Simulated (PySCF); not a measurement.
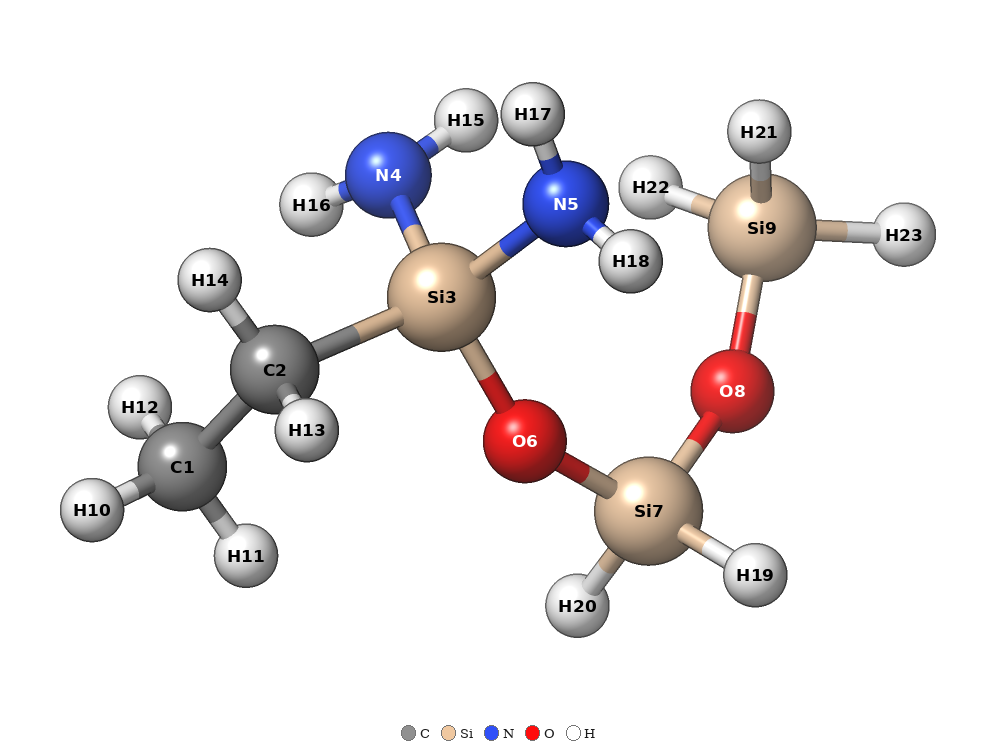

The geometry was computed by an optimisation with GFN2-xTB. No frequency run is at hand to confirm it as a minimum. Electric field gradients from the ground-state density, PBE0/pcSseg-1 (PySCF 2.14.0), non-relativistic apart from any core potentials.

Give the largest field-gradient component, the quadrupole coupling constant and the asymmetry for 14N at N4 (Q = 20.44 mb), 14N at N5 (Q = 20.44 mb), 17O at O6 (Q = −25.6 mb), 17O at O8 (Q = −25.6 mb).

```csv
atom,V_zz (a.u.),e²qQ/h (MHz),η
N4,−0.871,−4.18,0.40
N5,−0.892,−4.28,0.37
O6,0.970,−5.83,0.21
O8,1.056,−6.35,0.23
```

The geometry is semi-empirical. Around Si such bond lengths and angles can be off by a tenth of an ångström or more and by several degrees, and values that hang on the shape move with them.

Timing: the PBE0/pcSseg-1 NMR shielding run behind this (23 atoms in its input) took 2.3 min on one thread of Arm Neoverse N1, with a peak memory of 1.1 GiB. The host was shared with other jobs.
